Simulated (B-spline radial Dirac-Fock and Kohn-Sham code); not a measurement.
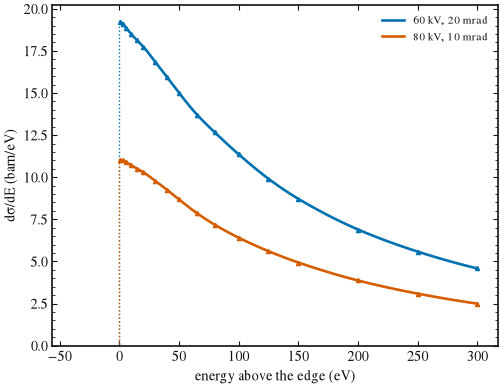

Figure. Energy-differential cross section of an inner-shell edge in electron energy loss, for the beam voltage and collection angle in the key. Species: the roentgenium atom, O3 (5p3/2) edge at 438.1 eV (a computed orbital energy). Computed with a radial B-spline solver: the first Born approximation on oscillator strengths in a Dirac–Hartree–Slater potential with a Latter tail, continuum alone (no white lines or fine structure).

What can be read from it?

The spectrum shows a saw-tooth edge that is largest at threshold: 19 b/eV just above threshold, 19 b/eV at most and 4.6 b/eV 300 eV higher, for 60 kV, 20 mrad. Integrated over the first 100 eV that is 1520 b. For 80 kV, 10 mrad the peak is 11 b/eV.
